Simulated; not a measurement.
**C3H2O2: molecular dynamics**

Aim: follow the molecule's vibrations and see whether its bonds hold. The start is relaxed first. Runs: 150 steps of 0.5 fs under a Nosé-Hoover thermostat at 400 K; 150 steps of 0.5 fs under a Langevin thermostat, set from 200 K to 10 K by a schedule. SMILES of the start: C#COC=O.

Program: an electronic-structure code. Level of theory: RKS PBE0/6-31G. These are calculated values, not measurements.

## (1) Starting point

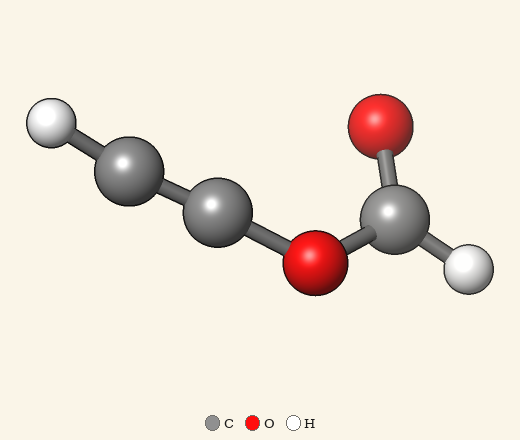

The starting structure, seen from a chosen angle (carbon grey, oxygen red, hydrogen white).

Coordinates:

```xyz
7

C    -1.0428   -0.0563    1.5946
C    -0.1240    0.0003    0.8762
O     0.9337    0.0213    0.0952
C     0.8222    0.0064   -1.2355
O    -0.3202   -0.0463   -1.8377
H    -1.9587   -0.0087    2.1991
H     1.7511    0.0153   -1.7376
```

## (2) Relaxing the start

input.yaml

```yaml
crystal:
  periodic: [false, false, false]
  atoms:
    - { symbol: C, position_ang: [-1.0428, -0.0563, 1.5946] }
    - { symbol: C, position_ang: [-0.124, 0.0003, 0.8762] }
    - { symbol: O, position_ang: [0.9337, 0.0213, 0.0952] }
    - { symbol: C, position_ang: [0.8222, 0.0064, -1.2355] }
    - { symbol: O, position_ang: [-0.3202, -0.0463, -1.8377] }
    - { symbol: H, position_ang: [-1.9587, -0.0087, 2.1991] }
    - { symbol: H, position_ang: [1.7511, 0.0153, -1.7376] }
basis:
  gaussian: { orbitals: "6-31G" }
hamiltonian:
  xc: pbe0
relax:
  f_tol: 0.02
  max_steps: 40
```

The run is started by

```sh
$ dft run input.yaml --threads 1 --pin off --max-ram 2048MiB --backend cpu --events-out ev --progress --plain --runs-dir out
```

The program printed (excerpt; [...] marks lines left out):

```text
Warning: RAYON_NUM_THREADS=1 ignored (pool sized by the plan → 1); use --threads N
[...]
Functional definition: PBE0
[...]
670 factors; integrals over basis functions are off by at most 2.1e-4 eV
[...]
mean field -7223.42625238 eV, -265.4560185608 hartree, gradient 2.2e-5 eV, S^2 0.000000; 0 other end points of the search recorded, 0 dependent functions left out
[...]
reference -7223.42626715 eV, -265.4560191037 hartree; 18, 18 occupied and 31, 31 virtual orbitals, 670 factors
relax step   1: F+E_penalty+E_count = -7223.42625238 eV  Δ(F+E_penalty+E_count) = +0.000e0 eV  max|allowed force component| = 5.568e0 eV/Å  Δτ_max = 0.0000 Å  (27 SCF iters, accepted)
[...]
relax step   7: F+E_penalty+E_count = -7223.85458562 eV  Δ(F+E_penalty+E_count) = -2.932e-3 eV  max|allowed force component| = 6.292e-2 eV/Å  Δτ_max = 0.0132 Å  (31 SCF iters, accepted)
[...]
relax step   8: F+E_penalty+E_count = -7223.85536084 eV  Δ(F+E_penalty+E_count) = -7.752e-4 eV  max|allowed force component| = 1.529e-2 eV/Å  Δτ_max = 0.0112 Å  (32 SCF iters, accepted)
670 factors; integrals over basis functions are off by at most 2.2e-4 eV
mean field -7223.85536084 eV, -265.4717880057 hartree, gradient 1.6e-5 eV, S^2 0.000000; 1 other end points of the search recorded, 0 dependent functions left out
[...]
reference -7223.85537568 eV, -265.4717885513 hartree; 18, 18 occupied and 31, 31 virtual orbitals, 670 factors
Total energy: -7223.85537568 eV, -265.4717885513 hartree
Atom 0 at    -1.098943    -0.019317     1.633666 Å, force     0.002456     0.000944    -0.004626 eV/Å
Atom 1 at    -0.162467    -0.002685     0.872529 Å, force    -0.004305    -0.000863     0.005590 eV/Å
Atom 2 at     0.916920     0.017164     0.090528 Å, force    -0.010224    -0.000584    -0.000135 eV/Å
Atom 3 at     0.792953    -0.004853    -1.308403 Å, force     0.001854     0.000209    -0.002134 eV/Å
Atom 4 at    -0.255947    -0.041538    -1.911570 Å, force    -0.009381    -0.000405     0.006170 eV/Å
Atom 5 at    -1.931603    -0.033978     2.295058 Å, force     0.004311    -0.000052    -0.001729 eV/Å
Atom 6 at     1.800387     0.017208    -1.717508 Å, force     0.015289     0.000750    -0.003136 eV/Å
Dipole moment:     0.223417     0.007223     0.096452 e Å
```

Wall time 14 s (1 thread of Arm Neoverse V2, shared host); peak memory 0.11 GiB.

Step by step:

```tsv
step	energy from step 1 (eV)	largest force component (eV/Å)
1	0.0000	5.5681
2	-0.3387	2.2404
3x	-0.2782	1.8614
4	-0.4224	0.4278
5	-0.4254	0.1412
6x	-0.4250	0.2738
7	-0.4283	0.0629
8	-0.4291	0.0153
```

Step 1 is the start. 2 steps were tried and not accepted (3, 6; marked x where the table lists them).

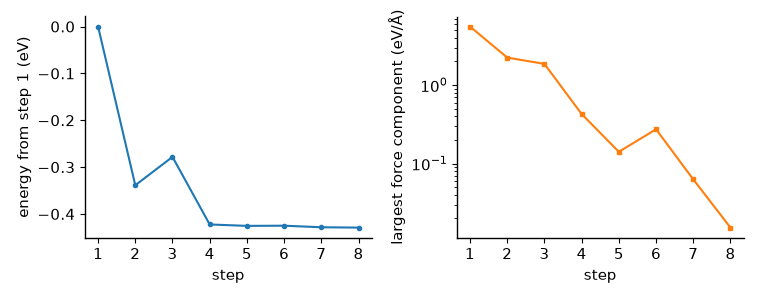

Energy and largest force along the relaxation.

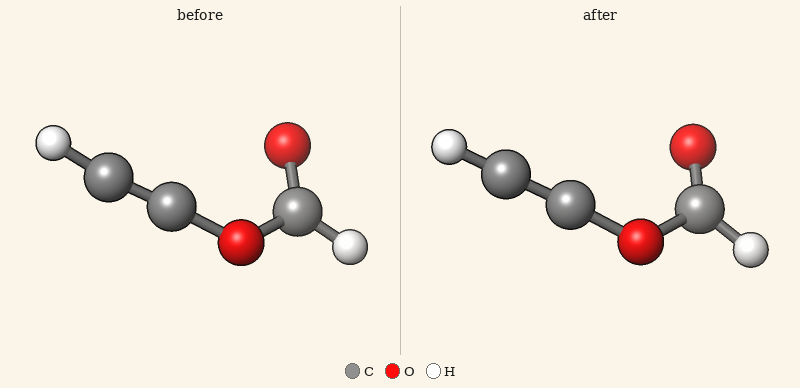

Before and after, at one scale.

After: Bond lengths: C1–C2 1.207 Å, C2–O3 1.333 Å, O3–C4 1.405 Å, C4–O5 1.211 Å, C1–H6 1.063 Å, C4–H7 1.088 Å. Angles: C1–C2–O3 176.8°, C2–C1–H6 179.4°, C2–O3–C4 120.8°, O3–C4–O5 125.0°, O3–C4–H7 107.0°, O5–C4–H7 128.0°.

## (3) Run 1

150 steps of 0.5 fs under a Nosé-Hoover thermostat at 400 K, from the relaxed start.

input.yaml

```yaml
crystal:
  periodic: [false, false, false]
  atoms:
    - { symbol: C, position_ang: [-1.098943, -0.019317, 1.633666] }
    - { symbol: C, position_ang: [-0.162467, -0.002685, 0.872529] }
    - { symbol: O, position_ang: [0.91692, 0.017164, 0.090528] }
    - { symbol: C, position_ang: [0.792953, -0.004853, -1.308403] }
    - { symbol: O, position_ang: [-0.255947, -0.041538, -1.91157] }
    - { symbol: H, position_ang: [-1.931603, -0.033978, 2.295058] }
    - { symbol: H, position_ang: [1.800387, 0.017208, -1.717508] }
basis:
  gaussian: { orbitals: "6-31G" }
hamiltonian:
  xc: pbe0
md:
  timestep: 0.5
  n_steps: 150
  ensemble: nvt_nose_hoover
  temperature: 400.0
  initial_velocities: maxwell_boltzmann
  seed: 88281
  nose_hoover: { tau: 20.0, chain_length: 3 }
```

The run is started by

```sh
$ dft run input.yaml --threads 1 --pin off --max-ram 2048MiB --backend cpu --events-out ev --progress --plain --runs-dir out
```

The program printed (excerpt; [...] marks lines left out):

```text
Warning: RAYON_NUM_THREADS=1 ignored (pool sized by the plan → 1); use --threads N
[...]
Functional definition: PBE0
[...]
670 factors; integrals over basis functions are off by at most 2.2e-4 eV
[...]
mean field -7223.85535948 eV, -265.4717879559 hartree, gradient 2.8e-5 eV, S^2 0.000000; 0 other end points of the search recorded, 0 dependent functions left out
[...]
reference -7223.85537429 eV, -265.4717885001 hartree; 18, 18 occupied and 31, 31 virtual orbitals, 670 factors
md step     0: t =     0.00 fs  T =   400.0 K  F+E_penalty+E_count = -7223.85535948 eV  E_kin = 0.258520 eV  conserved = -7223.59683948 eV  (26 SCF iters)
[...]
md step    19: t =     9.50 fs  T =   278.5 K  F+E_penalty+E_count = -7223.76534786 eV  E_kin = 0.179998 eV  conserved = -7223.59624111 eV  (33 SCF iters)
[...]
md step    38: t =    19.00 fs  T =   261.4 K  F+E_penalty+E_count = -7223.70943740 eV  E_kin = 0.168943 eV  conserved = -7223.59533582 eV  (35 SCF iters)
[...]
md step    57: t =    28.50 fs  T =   296.2 K  F+E_penalty+E_count = -7223.64375142 eV  E_kin = 0.191417 eV  conserved = -7223.59484541 eV  (33 SCF iters)
[...]
md step    74: t =    37.00 fs  T =   510.9 K  F+E_penalty+E_count = -7223.70831627 eV  E_kin = 0.330206 eV  conserved = -7223.59566177 eV  (33 SCF iters)
md step    75: t =    37.50 fs  T =   481.1 K  F+E_penalty+E_count = -7223.68483847 eV  E_kin = 0.310962 eV  conserved = -7223.59528615 eV  (33 SCF iters)
```

## (4) The log goes on: dynamics from the start

The log, continued (excerpt; [...] marks lines left out):

```text
md step    76: t =    38.00 fs  T =   432.4 K  F+E_penalty+E_count = -7223.64944218 eV  E_kin = 0.279450 eV  conserved = -7223.59468785 eV  (33 SCF iters)
[...]
md step    94: t =    47.00 fs  T =   398.5 K  F+E_penalty+E_count = -7223.59536217 eV  E_kin = 0.257522 eV  conserved = -7223.59552694 eV  (33 SCF iters)
[...]
md step   112: t =    56.00 fs  T =   370.5 K  F+E_penalty+E_count = -7223.55412220 eV  E_kin = 0.239435 eV  conserved = -7223.59590133 eV  (33 SCF iters)
[...]
md step   130: t =    65.00 fs  T =   329.2 K  F+E_penalty+E_count = -7223.48258362 eV  E_kin = 0.212788 eV  conserved = -7223.59278999 eV  (33 SCF iters)
[...]
md step   148: t =    74.00 fs  T =   598.3 K  F+E_penalty+E_count = -7223.59866096 eV  E_kin = 0.386658 eV  conserved = -7223.59529937 eV  (33 SCF iters)
[...]
md step   149: t =    74.50 fs  T =   531.5 K  F+E_penalty+E_count = -7223.55090258 eV  E_kin = 0.343486 eV  conserved = -7223.59396922 eV  (34 SCF iters)
[...]
md step   150: t =    75.00 fs  T =   464.0 K  F+E_penalty+E_count = -7223.50296765 eV  E_kin = 0.299887 eV  conserved = -7223.59236466 eV  (27 SCF iters)
Total energy: -7223.50298223 eV, -265.4588383306 hartree
Atom 0 at    -1.166010    -0.021459     1.382055 Å, force     2.177140     0.119987    -0.835373 eV/Å
Atom 1 at    -0.047013     0.017171     0.860711 Å, force    -3.206504    -0.301194     2.090089 eV/Å
Atom 2 at     1.051630     0.008018     0.130332 Å, force    -0.172875     0.015164    -1.245797 eV/Å
Atom 3 at     0.754632    -0.003589    -1.279868 Å, force    -3.618523     0.070042     1.479160 eV/Å
Atom 4 at    -0.374396    -0.054503    -1.744669 Å, force     1.031848    -0.172887     0.504352 eV/Å
Atom 5 at    -2.120653    -0.040670     1.874636 Å, force     0.400912     0.026793    -0.133819 eV/Å
Atom 6 at     1.611406     0.148702    -1.778986 Å, force     3.388003     0.242095    -1.858611 eV/Å
Dipole moment:     0.196158     0.033849    -0.035114 e Å
```

It took 3.9 min on 1 thread of Arm Neoverse V2, shared host; peak memory 0.1 GiB.

## (5) Frames and traces

One step in 11; energies are changes from step 0:

```tsv
time (fs)	T (K)	potential energy change (meV/atom)	conserved energy change (meV/atom)
0.0	400	0.0	0.00
5.5	279	11.7	0.11
11.0	226	18.5	0.16
16.5	237	21.0	0.26
22.0	271	23.9	0.23
27.5	286	29.8	0.27
33.0	282	37.7	0.38
38.5	378	34.9	0.40
44.0	288	46.5	0.59
49.5	171	59.2	0.57
55.0	181	60.5	0.60
60.5	243	57.9	0.50
66.0	484	39.5	0.16
71.5	476	45.2	0.42
75.0	464	50.3	0.64
```

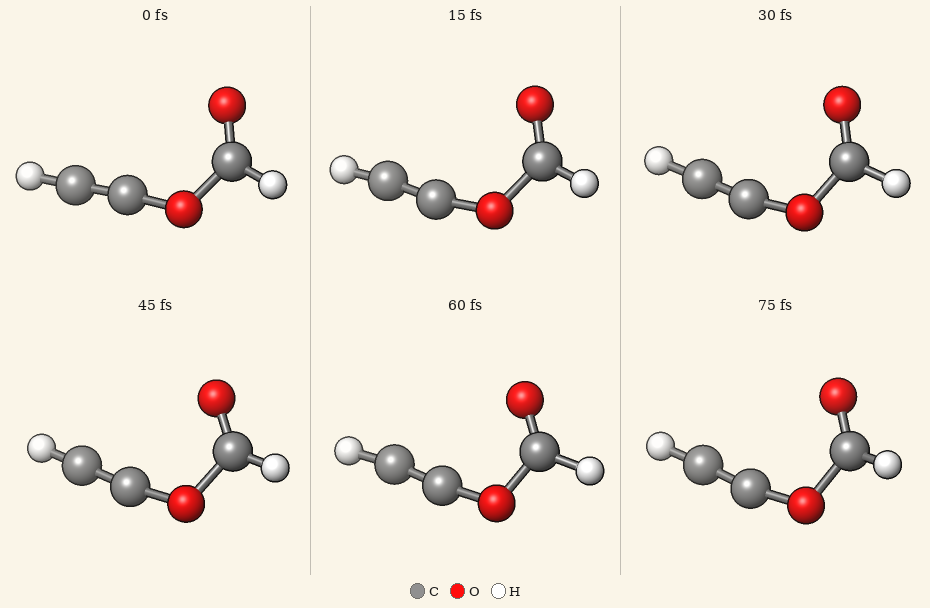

Six frames of the run, seen from a chosen angle. Sticks join atoms within a bonding distance in each frame.

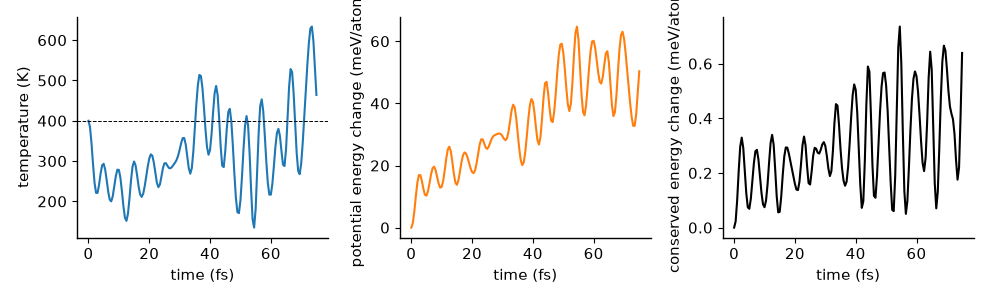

Time series of the run, each on its own scale. The dashed line is the set temperature.

(Part 1 of 2 ends here.)
